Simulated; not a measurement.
**Run report: GeH3OF, nudged elastic band**

The run: nudged elastic band of GeH3OF. Method and program: RKS PBE-D4/def2-SVP.

One setting was made poor on purpose. It belongs to a series of runs on one base structure; here: band between the two ends. Figures and captions count atoms from 1; the log counts them from 0 in places.

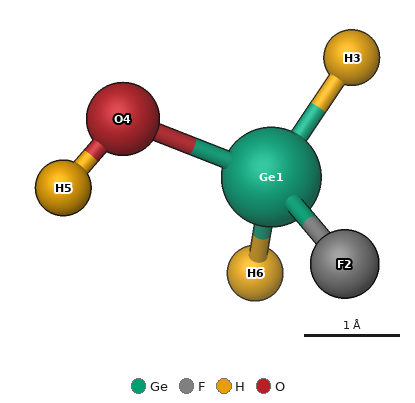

Fig. 1: The structure as given in the input (ball-and-stick view, seen at a tilt; atoms are numbered from 1 in the order of the input). Sticks mark near contacts. Bond lengths as drawn: F–Ge 1.76 Å, Ge–H 1.54 to 1.55 Å, Ge–O 1.78 Å and H–O 0.98 Å.

Input file
```yaml
crystal:
  periodic: [false, false, false]
  atoms:
    - { symbol: Ge, position_ang: [0.231621, -0.054881, 0.039369] }
    - { symbol: F, position_ang: [0.16109, 0.046982, 1.796597] }
    - { symbol: H, position_ang: [1.698791, 0.122093, -0.396175] }
    - { symbol: O, position_ang: [-0.627797, 1.355494, -0.63501] }
    - { symbol: H, position_ang: [-1.583601, 1.321276, -0.442419] }
    - { symbol: H, position_ang: [-0.459303, -1.397864, -0.316263] }
basis:
  gaussian: { orbitals: def2-SVP }
hamiltonian:
  xc: pbe
  dispersion: d4
neb:
  order_check: false
  images: 5
  f_tol: 0.05
  max_iterations: 60
  max_displacement: 0.5
  optimiser: lbfgs
  final_atoms:
    - { symbol: Ge, position_ang: [0.08330648, -0.24935681, -0.87814279] }
    - { symbol: F, position_ang: [1.10082825, 0.00411953, 1.38941578] }
    - { symbol: H, position_ang: [1.87182321, 0.32746476, 0.95785053] }
    - { symbol: O, position_ang: [-0.85398463, 1.30763976, -0.82642047] }
    - { symbol: H, position_ang: [-1.7194293, 1.19749398, -0.38938341] }
    - { symbol: H, position_ang: [-1.06174301, -1.19426121, -0.20722065] }
  initial_path:
    images:
      - { positions_ang: [[0.231621, -0.054881, 0.039369], [0.16109, 0.046982, 1.796597], [1.698791, 0.122093, -0.396175], [-0.627797, 1.355494, -0.63501], [-1.583601, 1.321276, -0.442419], [-0.459303, -1.397864, -0.316263]] }
      - { positions_ang: [[0.15447903, -0.03656556, 0.0264106], [0.46932093, 0.03386129, 1.70948677], [1.6993239, 0.08257147, -0.1256879], [-0.69783154, 1.38401071, -0.62027272], [-1.65458972, 1.28367129, -0.56408908], [-0.54990159, -1.35444919, -0.37974867]] }
      - { positions_ang: [[0.07733705, -0.01825013, 0.0134522], [0.77755186, 0.02074057, 1.62237655], [1.69985679, 0.04304994, 0.14479919], [-0.76786608, 1.41252742, -0.60553544], [-1.72557845, 1.24606657, -0.68575916], [-0.64050018, -1.31103438, -0.44323434]] }
      - { positions_ang: [[0.00019508, 6.531e-05, 0.0004938], [1.08578279, 0.00761986, 1.53526632], [1.70038969, 0.00352841, 0.41528629], [-0.83790062, 1.44104412, -0.59079816], [-1.79656717, 1.20846186, -0.80742923], [-0.73109877, -1.26761956, -0.50672002]] }
      - { positions_ang: [[0.02789888, -0.0830754, -0.29238506], [1.09079794, 0.00645308, 1.48664948], [1.75753419, 0.11150719, 0.59614104], [-0.84326196, 1.396576, -0.66933893], [-1.77085455, 1.2048059, -0.66808063], [-0.84131351, -1.24316678, -0.40688689]] }
      - { positions_ang: [[0.05560268, -0.1662161, -0.58526392], [1.0958131, 0.0052863, 1.43803263], [1.8146787, 0.21948597, 0.77699578], [-0.84862329, 1.35210788, -0.7478797], [-1.74514192, 1.20114994, -0.52873202], [-0.95152826, -1.218714, -0.30705377]] }
      - { positions_ang: [[0.08330648, -0.24935681, -0.87814279], [1.10082825, 0.00411953, 1.38941578], [1.87182321, 0.32746476, 0.95785053], [-0.85398463, 1.30763976, -0.82642047], [-1.7194293, 1.19749398, -0.38938341], [-1.06174301, -1.19426121, -0.20722065]] }
```

Command:
```bash
dft run input.yaml --threads 1 --pin off --max-ram 2048MiB --backend cpu --events-out ev --progress --plain --runs-dir out
```

Output
```
Engine: dft, aarch64-unknown-linux-gnu
Functional definition: PBE
  parameter kappa = 0.804
  parameter beta = 0.06672455060314922
  exchange = pbe_x(kappa = kappa, mu = beta*pi^2/3)
  correlation = pbe_c(beta = beta)
816 factors; their error is unknown
mean field evaluation 1: about -61301.2395 eV, gradient 6.5e1 eV
mean field evaluation 2: about -61254.6523 eV, gradient 1.6e2 eV
mean field evaluation 4: about -61307.5480 eV, gradient 1.8e1 eV
mean field evaluation 8: about -61308.0525 eV, gradient 2.2e-1 eV
mean field evaluation 16: about -61308.0045 eV, gradient 6.3e-5 eV
mean field -61308.00446529 eV, -2253.0276080416 hartree, gradient 6.3e-5 eV, S^2 0.000000; 0 other end points of the search recorded, 0 dependent functions left out
the calculation of the forces begins
reference -61308.00449441 eV, -2253.0276091117 hartree; 26, 26 occupied and 49, 49 virtual orbitals, 816 factors
816 factors; their error is unknown
mean field evaluation 32: about -61306.4857 eV, gradient 7.2e-6 eV
mean field -61306.48567934 eV, -2252.9717936872 hartree, gradient 7.1e-6 eV, S^2 0.000000; 0 other end points of the search recorded, 0 dependent functions left out
[... from here on the field's lines of each further geometry are left out, up to the last ...]
NEB iter   1: max|band force component| = 4.399e0 eV/Å  barrier→ = 3.4645 eV  barrier← = 1.9483 eV  Δτ_max = 0.0640 Å  (178 SCF iters)
NEB iter   2: max|band force component| = 2.689e0 eV/Å  barrier→ = 2.8420 eV  barrier← = 1.3258 eV  Δτ_max = 0.1464 Å  (136 SCF iters)
NEB iter   3: max|band force component| = 1.415e0 eV/Å  barrier→ = 2.2682 eV  barrier← = 0.7520 eV  Δτ_max = 0.0521 Å  (143 SCF iters)
NEB iter   4: max|band force component| = 1.677e0 eV/Å  barrier→ = 2.1932 eV  barrier← = 0.6770 eV  Δτ_max = 0.0248 Å  (133 SCF iters)
NEB iter   5: max|band force component| = 8.607e-1 eV/Å  barrier→ = 2.1635 eV  barrier← = 0.6473 eV  Δτ_max = 0.0172 Å  (135 SCF iters)
NEB iter   6: max|band force component| = 6.655e-1 eV/Å  barrier→ = 2.1458 eV  barrier← = 0.6296 eV  Δτ_max = 0.1082 Å  (135 SCF iters)
NEB iter   7: max|band force component| = 1.198e0 eV/Å  barrier→ = 2.1298 eV  barrier← = 0.6136 eV  Δτ_max = 0.0177 Å  (140 SCF iters)
NEB iter   8: max|band force component| = 6.343e-1 eV/Å  barrier→ = 2.1062 eV  barrier← = 0.5900 eV  Δτ_max = 0.0074 Å  (132 SCF iters)
NEB iter   9: max|band force component| = 1.180e0 eV/Å  barrier→ = 2.0980 eV  barrier← = 0.5818 eV  CI = image 3  Δτ_max = 0.0169 Å  (133 SCF iters)
NEB iter  10: max|band force component| = 9.779e-1 eV/Å  barrier→ = 2.1365 eV  barrier← = 0.6203 eV  CI = image 3  Δτ_max = 0.0889 Å  (133 SCF iters)
NEB iter  11: max|band force component| = 5.518e-1 eV/Å  barrier→ = 2.2494 eV  barrier← = 0.7332 eV  CI = image 3  Δτ_max = 0.0472 Å  (136 SCF iters)
NEB iter  12: max|band force component| = 6.586e-1 eV/Å  barrier→ = 2.2273 eV  barrier← = 0.7111 eV  CI = image 3  Δτ_max = 0.0111 Å  (128 SCF iters)
NEB iter  13: max|band force component| = 4.567e-1 eV/Å  barrier→ = 2.2266 eV  barrier← = 0.7104 eV  CI = image 3  Δτ_max = 0.0098 Å  (124 SCF iters)
NEB iter  14: max|band force component| = 4.115e-1 eV/Å  barrier→ = 2.2294 eV  barrier← = 0.7132 eV  CI = image 3  Δτ_max = 0.0453 Å  (125 SCF iters)
NEB iter  15: max|band force component| = 1.030e0 eV/Å  barrier→ = 2.2285 eV  barrier← = 0.7123 eV  CI = image 3  Δτ_max = 0.0150 Å  (127 SCF iters)
NEB iter  16: max|band force component| = 5.150e-1 eV/Å  barrier→ = 2.2271 eV  barrier← = 0.7109 eV  CI = image 3  Δτ_max = 0.0041 Å  (133 SCF iters)
NEB iter  17: max|band force component| = 1.771e-1 eV/Å  barrier→ = 2.2267 eV  barrier← = 0.7105 eV  CI = image 3  Δτ_max = 0.0041 Å  (114 SCF iters)
NEB iter  18: max|band force component| = 1.365e-1 eV/Å  barrier→ = 2.2260 eV  barrier← = 0.7098 eV  CI = image 3  Δτ_max = 0.0108 Å  (125 SCF iters)
NEB iter  19: max|band force component| = 2.576e-1 eV/Å  barrier→ = 2.2249 eV  barrier← = 0.7087 eV  CI = image 3  Δτ_max = 0.0041 Å  (130 SCF iters)
NEB iter  20: max|band force component| = 1.595e-1 eV/Å  barrier→ = 2.2243 eV  barrier← = 0.7081 eV  CI = image 3  Δτ_max = 0.0016 Å  (114 SCF iters)
NEB iter  21: max|band force component| = 1.436e-1 eV/Å  barrier→ = 2.2239 eV  barrier← = 0.7077 eV  CI = image 3  Δτ_max = 0.0351 Å  (102 SCF iters)
NEB iter  22: max|band force component| = 2.308e-1 eV/Å  barrier→ = 2.2202 eV  barrier← = 0.7040 eV  CI = image 3  Δτ_max = 0.0038 Å  (127 SCF iters)
NEB iter  23: max|band force component| = 1.526e-1 eV/Å  barrier→ = 2.2189 eV  barrier← = 0.7027 eV  CI = image 3  Δτ_max = 0.0055 Å  (129 SCF iters)
NEB iter  24: max|band force component| = 1.088e-1 eV/Å  barrier→ = 2.2179 eV  barrier← = 0.7017 eV  CI = image 3  Δτ_max = 0.0079 Å  (116 SCF iters)
NEB iter  25: max|band force component| = 8.012e-2 eV/Å  barrier→ = 2.2173 eV  barrier← = 0.7011 eV  CI = image 3  Δτ_max = 0.0094 Å  (128 SCF iters)
NEB iter  26: max|band force component| = 1.670e-1 eV/Å  barrier→ = 2.2167 eV  barrier← = 0.7005 eV  CI = image 3  Δτ_max = 0.0028 Å  (132 SCF iters)
NEB iter  27: max|band force component| = 9.769e-2 eV/Å  barrier→ = 2.2162 eV  barrier← = 0.7000 eV  CI = image 3  Δτ_max = 0.0022 Å  (109 SCF iters)
NEB iter  28: max|band force component| = 8.434e-2 eV/Å  barrier→ = 2.2159 eV  barrier← = 0.6997 eV  CI = image 3  Δτ_max = 0.0068 Å  (98 SCF iters)
NEB iter  29: max|band force component| = 9.130e-2 eV/Å  barrier→ = 2.2156 eV  barrier← = 0.6993 eV  CI = image 3  Δτ_max = 0.0014 Å  (129 SCF iters)
NEB iter  30: max|band force component| = 5.141e-2 eV/Å  barrier→ = 2.2153 eV  barrier← = 0.6991 eV  CI = image 3  Δτ_max = 0.0017 Å  (100 SCF iters)
NEB iter  31: max|band force component| = 5.617e-2 eV/Å  barrier→ = 2.2151 eV  barrier← = 0.6989 eV  CI = image 3  Δτ_max = 0.0011 Å  (97 SCF iters)
the calculation of the forces begins
reference -61306.47174431 eV, -2252.9712815842 hartree; 26, 26 occupied and 49, 49 virtual orbitals, 816 factors
816 factors; their error is unknown
mean field -61305.79089402 eV, -2252.9462607978 hartree, gradient 6.2e-5 eV, S^2 0.000000; 1 other end points of the search recorded, 0 dependent functions left out
the calculation of the forces begins
reference -61305.79092232 eV, -2252.9462618377 hartree; 26, 26 occupied and 49, 49 virtual orbitals, 816 factors
NEB iter  32: max|band force component| = 4.601e-2 eV/Å  barrier→ = 2.2150 eV  barrier← = 0.6988 eV  CI = image 3  Δτ_max = 0.0000 Å  (226 SCF iters)
```

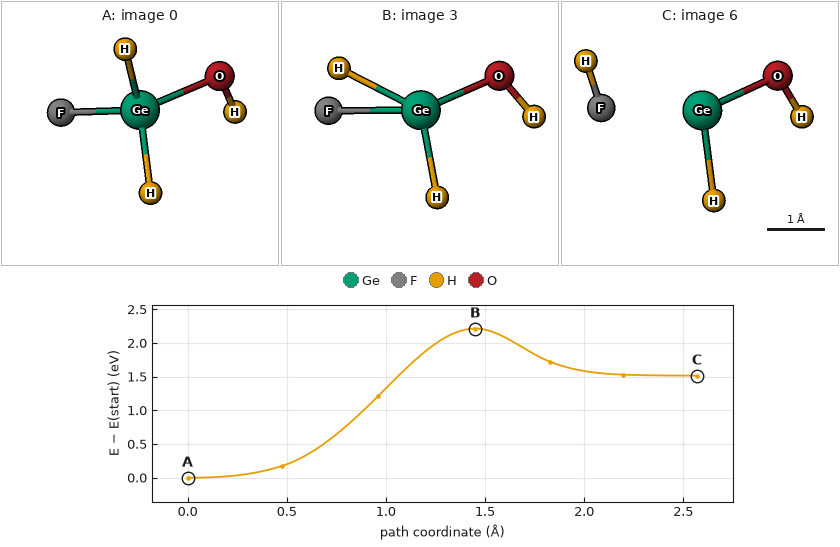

Fig. 2: Images of the last band (counted from 0; ball-and-stick, seen at a tilt) above the energy along the path; the line is a cubic interpolation that uses the forces. The highest image is number 3, 2.215 eV above the start and 0.699 eV above the end (the climbing image); the end lies 1.516 eV above the start. The path is 2.57 Å long. The band converged in 32 iterations.

```
Total energy: -61305.86531488 eV, -2252.9489957138 hartree
Atom 0 at     0.226647    -0.050212    -0.380251 Å, force     0.005095    -0.005213    -0.025478 eV/Å
Atom 1 at     0.896061     0.000702     1.559612 Å, force    -0.021964     0.012118     0.009396 eV/Å
Atom 2 at     1.619091     0.100601     0.449798 Å, force    -0.002585     0.005578     0.001482 eV/Å
Atom 3 at    -0.791577     1.409445    -0.602412 Å, force     0.027125    -0.001101    -0.024049 eV/Å
Atom 4 at    -1.743044     1.192105    -0.612941 Å, force    -0.009334     0.004239     0.044192 eV/Å
Atom 5 at    -0.786377    -1.259541    -0.367706 Å, force     0.001663    -0.015622    -0.005542 eV/Å
Dipole moment:    -0.258451    -0.205566    -0.333355 e Å
this run last wrote the band of iteration 32 to [file]
```

The last band as extended XYZ (Å, eV, eV/Å)
```
6
Properties=species:S:1:pos:R:3:forces:R:3 image=0 energy=-61308.08033
Ge    0.2316   -0.0549    0.0394    0.0068  -0.0089   0.0166
F     0.1611    0.0470    1.7966   -0.0043   0.0049  -0.0201
H     1.6988    0.1221   -0.3962    0.0035  -0.0002  -0.0014
O    -0.6278    1.3555   -0.6350   -0.0105  -0.0012   0.0064
H    -1.5836    1.3213   -0.4424    0.0082  -0.0045  -0.0003
H    -0.4593   -1.3979   -0.3163   -0.0037   0.0100  -0.0013
6
Properties=species:S:1:pos:R:3:forces:R:3 image=1 energy=-61307.90567
Ge    0.2241   -0.0278    0.0259    0.0156   0.0181   0.3423
F     0.4293   -0.0022    1.7750   -0.5628   0.0054   0.2828
H     1.7316    0.1106   -0.2120    0.0362   0.0169  -0.7617
O    -0.6891    1.3970   -0.5594    0.1172  -0.0143   0.0695
H    -1.6416    1.1877   -0.6342    0.1552   0.0124   0.0419
H    -0.6335   -1.2722   -0.3492    0.2385  -0.0386   0.0254
6
Properties=species:S:1:pos:R:3:forces:R:3 image=2 energy=-61306.86341
Ge    0.2193   -0.0376   -0.1293   -0.0407   0.1063   1.5225
F     0.6698   -0.0053    1.6456   -1.4097  -0.0846   0.5206
H     1.7183    0.1082    0.1312    0.6197   0.0721  -1.9729
O    -0.7495    1.3989   -0.6011    0.2615  -0.0536   0.0424
H    -1.7050    1.1883   -0.6302    0.1896  -0.0297  -0.0066
H    -0.7320   -1.2593   -0.3702    0.3796  -0.0104  -0.1059
6
Properties=species:S:1:pos:R:3:forces:R:3 image=3 energy=-61305.86529
Ge    0.2266   -0.0502   -0.3803    0.0051  -0.0052  -0.0255
F     0.8961    0.0007    1.5596   -0.0220   0.0121   0.0094
H     1.6191    0.1006    0.4498   -0.0026   0.0056   0.0015
O    -0.7916    1.4094   -0.6024    0.0271  -0.0011  -0.0240
H    -1.7430    1.1921   -0.6129   -0.0093   0.0042   0.0442
H    -0.7864   -1.2595   -0.3677    0.0017  -0.0156  -0.0055
6
Properties=species:S:1:pos:R:3:forces:R:3 image=4 energy=-61306.35604
Ge    0.2004   -0.0823   -0.5954   -0.0541  -0.0840  -0.7650
F     1.0727    0.0319    1.5137    0.5018   0.0363  -0.1230
H     1.6186    0.0990    0.6690   -0.0350   0.0211   0.8610
O    -0.8268    1.3964   -0.6442   -0.0860  -0.0282  -0.1215
H    -1.7777    1.1952   -0.5789   -0.1170   0.0149   0.1337
H    -0.8664   -1.2470   -0.3182   -0.2097   0.0398   0.0148
6
Properties=species:S:1:pos:R:3:forces:R:3 image=5 energy=-61306.54970
Ge    0.1381   -0.1467   -0.7539   -0.0103  -0.0100  -0.0644
F     1.1724    0.0431    1.5340    0.0003  -0.0059   0.0013
H     1.7919    0.1574    0.8231    0.0521   0.0145   0.0632
O    -0.8779    1.3520   -0.7746   -0.0073  -0.0101  -0.0395
H    -1.7996    1.1853   -0.5013   -0.0090  -0.0065   0.0409
H    -1.0042   -1.1981   -0.2812   -0.0259   0.0179  -0.0016
6
Properties=species:S:1:pos:R:3:forces:R:3 image=6 energy=-61306.56412
Ge    0.0833   -0.2494   -0.8781   -0.0003  -0.0020  -0.0017
F     1.1008    0.0041    1.3894    0.0029   0.0009  -0.0012
H     1.8718    0.3275    0.9579   -0.0024   0.0000   0.0022
O    -0.8540    1.3076   -0.8264    0.0008   0.0014   0.0000
H    -1.7194    1.1975   -0.3894   -0.0005  -0.0007   0.0007
H    -1.0617   -1.1943   -0.2072   -0.0005   0.0003   0.0000
```

Key numbers

- outcome: converged
- highest image above the start: 2.215 eV
- highest image above the end: 0.699 eV
- hardware: 1 thread of Arm Neoverse V2, 24 GiB of memory available, shared host
- wall time: 3.7 min
- peak memory: 0.15 GiB

A deliberately poor setting: step length. Whether the highest image is a saddle point, and of what order, was not checked.
